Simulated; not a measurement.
# ZnAs2C (II-IV-V2 ordering on wurtzite lattice): independent-particle optics, part 2 of 2

Aim: the dielectric function of ZnAs2C (II-IV-V2 ordering on wurtzite lattice) in the independent-particle picture, and how it depends on the functional. The runs, in order: optics with PBE on 6×6×4; optics with r2SCAN on 6×6×4.

Plane waves, PAW; no local fields, no excitons. The steps go on from the part before.

## (3) Optics, r2SCAN

input.yaml

```yaml
crystal:
  lattice:
    - [3.5922618382, 0.0, 0.0]
    - [-1.7961309191, 3.1109900089, 0.0]
    - [0.0, 0.0, 6.1809852924]
  atoms:
    - { symbol: Zn, position: [0.3333333333, 0.6666666667, 0.0066982408] }
    - { symbol: C, position: [0.6666666667, 0.3333333333, 0.5142215092] }
    - { symbol: As, position: [0.3333333333, 0.6666666667, 0.3980888488] }
    - { symbol: As, position: [0.6666666667, 0.3333333333, 0.8309914013] }
kpoints:
  mp_grid: { grid: [6, 6, 4] }
hamiltonian:
  xc: r2scan
scf:
  occupations: { method: fermi_dirac, width: 0.02 }
output:
  optics:
    e_range: [0, 12]
    de: 0.05
    sigma: 0.1
    bands: { spectra_wanted_up_to: 12 }
  write_density: true
  write_potential: true
  elf: true
  volumetric_format: npy
```

Launch:

```bash
$ dft run input.yaml --threads 4 --pin off --max-ram 3686MiB --backend cpu --events-out ev --progress --plain --runs-dir out
```

Log:

```text
Warning: RAYON_NUM_THREADS=4 ignored (pool sized by the plan → 4); use --threads N
Engine: dft, aarch64-unknown-linux-gnu
Pseudopotentials: kind: paw
Pseudopotential: Zn, paw, valence charge 12, recommended cutoff 500 eV (meta_gga), Zn.paw
Pseudopotential: C, paw, valence charge 4, recommended cutoff 500 eV (meta_gga), C.paw
Pseudopotential: As, paw, valence charge 15, recommended cutoff 500 eV (meta_gga), As.paw
Functional definition: r2SCAN
  parameter k0 = 0.174
  parameter k1 = 0.065
  parameter a1 = 4.9479
  exchange = r2scan_x(k0 = k0, k1 = k1, a1 = a1)
  correlation = r2scan_c
Crystal: 4 atoms, lattice volume = 69.076 Å³
Basis set: ecut = 500 eV, 1775 PW (Γ), exchange–correlation on 108×108×192 points (64 copies of the dense FFT grid, shifted against one another)
Bands: 28, of which v1, the nominal top of the filled ones, is band 23 counted from 1 (22 counted from 0)
Symmetry: 6 space group operations
Space group: P3m1 (ITA 156), of the structure as read, at distance tolerance 4.1e-5 Å
k-points: 24 of 144 (time reversal used)
Non-local potential: Zn, projectors of the file, l = 0: 2, l = 1: 2, l = 2: 3, l = 3: 1
Non-local potential: C, projectors of the file, l = 0: 2, l = 1: 2, l = 2: 1
Non-local potential: As, projectors of the file, l = 0: 2, l = 1: 2, l = 2: 3, l = 3: 1
PAW form: soft (Blöchl's): semilocal exchange-correlation on the pseudo side does not see the compensation charge
PAW frozen core: Zn, regenerated for the run's functional (the file was generated under x = pbe(κ = 0.804, μ = 0.2195149727645171), c = pbe(β = 0.06672455060314922))
PAW frozen core: C, regenerated for the run's functional (the file was generated under x = pbe(κ = 0.804, μ = 0.2195149727645171), c = pbe(β = 0.06672455060314922))
PAW frozen core: As, regenerated for the run's functional (the file was generated under x = pbe(κ = 0.804, μ = 0.2195149727645171), c = pbe(β = 0.06672455060314922))
PAW one-centre angular grid: Zn, 590 points (default); XC on 261 of its mesh's 2673 points in the sphere
PAW one-centre angular grid: C, 302 points (default); XC on 239 of its mesh's 2573 points in the sphere
PAW one-centre angular grid: As, 590 points (default); XC on 160 Gauss nodes
Initial density: superposition of atomic densities (neutral atoms: chi_scale 0, normalization atom), corrected by the library's trained network
Initial wavefunctions: pseudopotential atomic-orbital guess
Functional: x = r2scan, c = r2scan; τ floored in thin density (d = 2e-4 eV/Å³)
SCF iter   1: F=—  HF=-13303.735121 eV  |F-HF|=—  |Δ(HF+E_count)|=         —  Δρ=1.34e-2  dr2=1.22e-1  dr2_τ=3.16e-2  ethr=1.77e-3  ⟨swp⟩=6.0  Hψ=2950  notcnv=0
preconditioner: auto → LDOS  [metal: Δε(μ)=0.034 eV  Ē_g=10.754 eV  σ=0.020 eV  W_gap=0.34  n_scr=22 (ndim 8)  ℏωp=22.8 eV  f_vac=0.018  D(μ)=2.00/eV (n_scr^D=22)  β→1.0]
SCF iter   2: F=—  HF=-13303.778165 eV  |F-HF|=—  |Δ(HF+E_count)|=   4.30e-2  Δρ=1.38e-2  dr2=9.26e-2  dr2_τ=3.10e-3  ethr=2.65e-4  ⟨swp⟩=3.0  Hψ=1610  notcnv=0  defer=16
SCF iter   3: F=—  HF=-13303.736002 eV  |F-HF|=—  |Δ(HF+E_count)|=   4.22e-2  Δρ=1.45e-3  dr2=1.67e-3  dr2_τ=5.78e-5  ethr=2.01e-4  ⟨swp⟩=2.1  Hψ=1139  notcnv=0  defer=16
SCF iter   4: F=—  HF=-13303.735961 eV  |F-HF|=—  |Δ(HF+E_count)|=   4.11e-5  Δρ=8.26e-4  dr2=8.19e-4  dr2_τ=1.66e-5  ethr=3.64e-6  ⟨swp⟩=2.0  Hψ=1402  notcnv=0  defer=16
SCF iter   5: F=—  HF=-13303.735849 eV  |F-HF|=—  |Δ(HF+E_count)|=   1.12e-4  Δρ=2.71e-4  dr2=4.23e-5  dr2_τ=5.24e-7  ethr=1.78e-6  ⟨swp⟩=2.6  Hψ=1020  notcnv=0  defer=16
SCF iter   6: F=—  HF=-13303.735865 eV  |F-HF|=—  |Δ(HF+E_count)|=   1.69e-5  Δρ=4.84e-5  dr2=2.54e-6  dr2_τ=1.42e-7  ethr=9.20e-8  ⟨swp⟩=2.0  Hψ=956  notcnv=0  defer=16
SCF iter   7: F=—  HF=-13303.735865 eV  |F-HF|=—  |Δ(HF+E_count)|=   5.30e-7  Δρ=1.21e-5  dr2=2.25e-7  dr2_τ=6.91e-9  ethr=5.53e-9  ⟨swp⟩=2.4  Hψ=1047  notcnv=0  defer=16
SCF iter   8: F=—  HF=-13303.735865 eV  |F-HF|=—  |Δ(HF+E_count)|=   1.41e-8  Δρ=6.24e-6  dr2=4.85e-8  dr2_τ=4.52e-10  ethr=4.89e-10  ⟨swp⟩=2.0  Hψ=1088  notcnv=0  defer=16
SCF iter   9: F=—  HF=-13303.735865 eV  |F-HF|=—  |Δ(HF+E_count)|=  1.86e-10  Δρ=2.17e-6  dr2=2.40e-9  dr2_τ=4.97e-11  ethr=1.05e-10  ⟨swp⟩=2.0  Hψ=1087  notcnv=0  defer=16
SCF iter  10: F=—  HF=-13303.735865 eV  |F-HF|=—  |Δ(HF+E_count)|=  5.24e-10  Δρ=4.72e-7  dr2=1.30e-10  dr2_τ=3.32e-12  ethr=5.21e-12  ⟨swp⟩=2.0  Hψ=1087  notcnv=0  defer=16
SCF iter  11: F=—  HF=-13303.735865 eV  |F-HF|=—  |Δ(HF+E_count)|=  8.00e-11  Δρ=1.98e-7  dr2=2.58e-11  dr2_τ=3.09e-13  ethr=1.00e-12  ⟨swp⟩=1.0  Hψ=657  notcnv=0  defer=16
SCF iter  12: F=-13303.735865 eV  HF=-13303.735865 eV  |F-HF|=1.27e-11  |Δ(HF+E_count)|=  1.82e-12  Δρ=5.65e-8  dr2=5.00e-12  dr2_τ=2.66e-14  ethr=1.00e-12  ⟨swp⟩=6.3  Hψ=2123  notcnv=0
SCF 1 converged in 12 iterations: F = -13303.735865 eV  dr2 = 5.00e-12
NSCF: frozen V_eff on 24 k-points
Optics k sum: 0 of 24 k-points
[...]
output.optics: what the bands over the 45 summed would add to eps1, eps2 and the energy-loss function is held between a lower and an upper bound (8 Lanczos steps). eps1, eps2 and their loss function (loss_summed_bands) are given on every row as the summed bands alone make them. Along an axis, on a row where the two bounds hold the loss function to about 1 % of the greater of itself and 0.5 % of |1/eps|, its cell (loss_completed) is given, with the completed eps1 and eps2 that it is formed of (a cell that is left empty reads nan in the table and null in the record). The two bounds hold it so along every axis on all 240 rows up to 12.000 eV. The run works to bound the rows up to 12.000 eV and no higher ones: a peak of the loss function over that energy may be left empty with no warning. To have the run work for it, set output.optics.bands.spectra_wanted_up_to to a higher energy. perfect_screening_sum, loss_f_sum_n_eff and, beside carriers, perfect_screening_limit are those of loss_summed_bands: over the bounded function the two sums would run over rows that are not all bounded, and lack what the bands left out lay past the top of the energy grid. Bounded is said of the bands left out alone, which are those that the basis at basis.ecutwfc holds: it says nothing of that cutoff, of the k-point mesh, of what the sum inside its cells errs by (eps2_relative_error), of the factors of all_electron_strengths, nor of how far the SCF is converged. The bands left out are taken at the k-points, and what their mean over the points' cells stands off that by is in neither bound: the run's estimate of it, which the test of a row counts in, is 0.05 % of |eps| at the most among the values given; where the mean stood off by over 0.5 % the points' spread read 0.1 to 3 times that
SCF converged after 12 iterations
Free energy (F): -13303.735865 eV
Harris-Foulkes:  -13303.735865 eV  (|F-HF|=1.27e-11)
Internal energy: -13303.733032 eV  (E = F + TS)
E sigma→0 (E₀):  -13303.734448 eV
Entropy (-TS):   -0.002833 eV (-0.708 meV/atom)
Fermi energy:    9.748797 eV
--- Per-component energies (eV) ---
  E_band       = -478.420036
  E_kinetic    = 418.995045
  E_local      = -5401.474197  (includes V_loc(G=0)·N_el)
  E_nonlocal   = -699.269334
  E_hartree    = 2721.588156
  E_xc         = -318.815546
  E_vxc        = -286.946778  (∫ρ·V_xc dr)
  E_paw        = -5641.088178  (= ΣΔE_a)
  E_vpaw       = 31.582234  (= ΣTr[D̂ρ^β])
  E_aug_tail   = -0.000063  (compensation charges beyond the density's cutoff)
  E_vtau       = 15.516814  (kinetic-family band-sum trace: ∫τ·v_τ [+ j·A + Jᵃ·Aᵃ] dr)
  E_ewald      = -4380.546706
  E_core_change = -3.122208  (= ΣΔE_core)
  E_smearing   = -0.002833  (= −TS)
  E_closure    = 0.000000  (closes the sum)
  Σ components = -13303.735865   (vs F -13303.735865, Δ=0.00e0)
--- Band table (eV; the first three rows and the last of 24) ---
  k-point 0: bands = ["-27.9144", "-27.9144", "-27.8235", "-27.8235", "-27.8064", "-26.6556", "-26.6192", "-26.6192", "-26.5669", "-26.5669", "-6.4892", "-2.9224", "0.4814", "1.7833", "1.7833", "1.8782", "2.0763", "2.0763", "6.4109", "6.4109", "7.7292", "8.2938", "11.1245", "11.1245", "12.1824", "12.1824", "12.3019", "15.0387"]
  k-point 1: bands = ["-27.9144", "-27.9144", "-27.8235", "-27.8235", "-27.8064", "-26.6556", "-26.6192", "-26.6192", "-26.5669", "-26.5669", "-6.4256", "-3.2529", "0.8800", "1.7822", "1.7822", "2.0748", "2.0748", "2.2704", "6.4102", "6.4452", "6.4452", "8.4676", "10.8470", "10.8470", "12.4778", "12.4778", "12.9002", "15.4099"]
  k-point 2: bands = ["-27.9144", "-27.9144", "-27.8235", "-27.8235", "-27.8064", "-26.6556", "-26.6192", "-26.6192", "-26.5669", "-26.5669", "-6.3554", "-3.5384", "1.1006", "1.7810", "1.7810", "2.0734", "2.0734", "3.2133", "4.9610", "6.4806", "6.4806", "8.4985", "10.6392", "10.6392", "12.7096", "12.7096", "13.1803", "16.2773"]
  k-point 23: bands = ["-27.9125", "-27.9100", "-27.8253", "-27.8251", "-27.8024", "-26.6523", "-26.6206", "-26.6203", "-26.5638", "-26.5635", "-3.9550", "-2.3989", "-0.6692", "1.6719", "1.8919", "2.0491", "2.0513", "2.4410", "3.3608", "3.6621", "5.7667", "6.0720", "7.8220", "11.4564", "12.2292", "13.3387", "14.3970", "15.0552"]
```

Wall time 3.3 min (4 threads of Arm Neoverse V1, shared host); peak memory 1 GiB.

From the head of optics.tsv:

```
# eps2_relative_error = 0.0021
# drude_weight_relative_error = 0.0061
# drude_damping_ev = 0e0
# drude_plasma_energy_squared_ev2(xx yy zz xy xz yz) = 28.413654 28.413654 6.121165 0.000000 0.000000 0.000000
# drude_plasma_energy_ev(xx yy zz) = 5.330446 5.330446 2.474099
# f_sum_n_eff(xx yy zz) = 17.747538 17.747538 17.974531 of n_electrons = 46.000000
# n_bands = 45
# n_bands_set_by = photon_energy
# valid_up_to_ev = 19.995087
```

The dielectric function from optics.tsv (yy equals xx), one row in 15 (narrow peaks fall between the rows):

```tsv
E (eV)	ε₂ xx	ε₂ zz	ε₁ xx	ε₁ zz
0.05	33.16	10.22	-11221.00	-2409.20
0.80	28.30	3.16	-54.81	0.78
1.55	6.82	2.09	-10.89	10.61
2.30	7.73	4.07	1.50	14.47
3.05	6.67	9.95	1.94	12.84
3.80	5.97	16.80	4.91	12.50
4.55	10.50	17.84	4.49	-2.27
5.30	11.74	9.12	3.97	-1.25
6.05	10.43	9.84	-2.05	1.09
6.80	7.09	7.01	-3.62	-6.09
7.55	5.17	5.13	-3.73	-3.23
8.30	3.85	4.57	-3.33	-2.47
9.05	2.69	3.63	-2.77	-3.01
9.80	2.05	3.32	-2.16	-2.57
10.55	1.60	1.35	-1.64	-2.57
11.30	1.50	1.09	-1.21	-1.72
```

Tallest peaks of ε₂ (mean of the periodic axes): 73.0 at 0.20 eV, 32.8 at 0.55 eV, 14.7 at 4.35 eV. The bands are partly filled, so the low end hangs on the mesh and the damping.

## (4) Comparison

```tsv
level	mesh	tallest peak of ε₂	time
PBE	6×6×4	77.9 at 0.20 eV	3 min
r2SCAN	6×6×4	73.0 at 0.20 eV	3.3 min
```

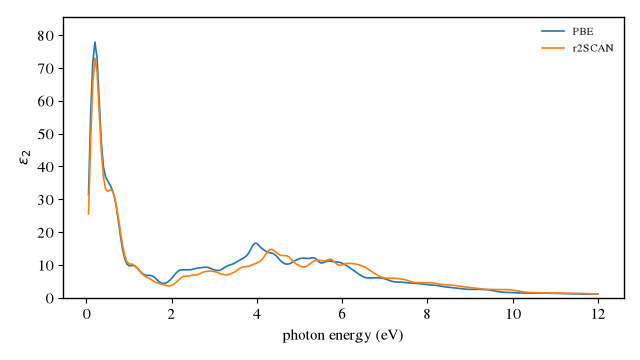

ε₂ by level, mean of the periodic axes.

## (5) Outcome

The summary covers parts 1 to 2.

| quantity | value |
| --- | --- |
| tallest peak of ε₂, PBE | 77.9 at 0.20 eV |
| tallest peak of ε₂, r2SCAN | 73.0 at 0.20 eV |

In words: The bands overlap (by 1.6 eV on the mesh), so no ε∞ is quoted there; free carriers add a Drude term, which without damping shows in ε₁ alone. For such bands the peaks and the Drude weight on a 6×6×4 mesh aren't converged.
